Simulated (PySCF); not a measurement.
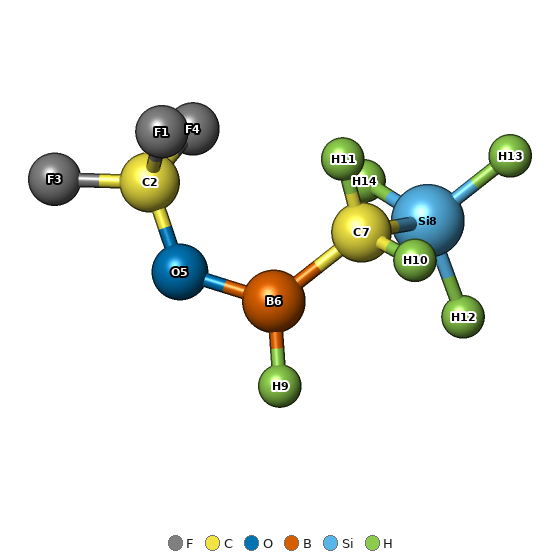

The molecule: C₂H₆BF₃OSi, SMILES FC(F)(F)OBC[SiH3].

Kohn-Sham orbital energies near the frontier, CAM-B3LYP/def2-SVPD in PySCF, at a GFN2-xTB geometry (no frequency check), isolated molecule; empty levels in grey, levels within 0.03 eV side by side.

> Where do the frontier orbitals lie?

HOMO at −10.63 eV, LUMO at −0.06 eV, 10.57 eV apart.

> On which atoms do HOMO and LUMO mostly sit?

HOMO: C7 33 %, Si8 18 %, B6 16 %. LUMO: B6 37 %, O5 15 %, Si8 13 % (Löwdin shares).

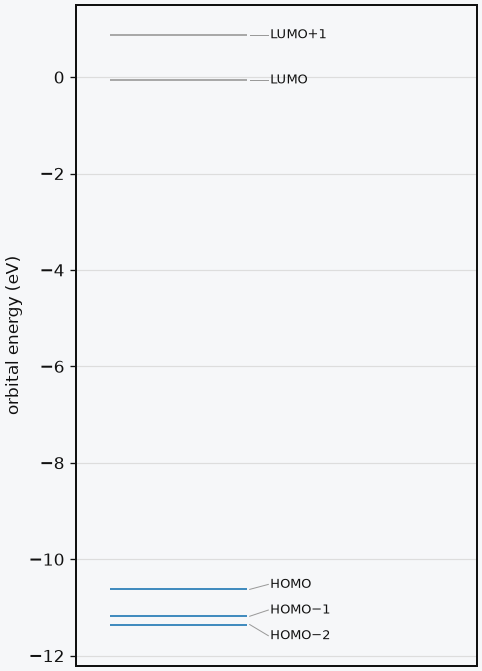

Note: the tight-binding geometry is rougher than a DFT one and adds to the error; one conformer of a flexible molecule; empty levels above zero depend strongly on the basis.

The TDDFT CAM-B3LYP/def2-SVPD run behind this (14 atoms in its input) took 58 s (wall time) on one thread of Arm Neoverse V1, with a peak memory of 1 GiB. The host was shared, so the time is rough.
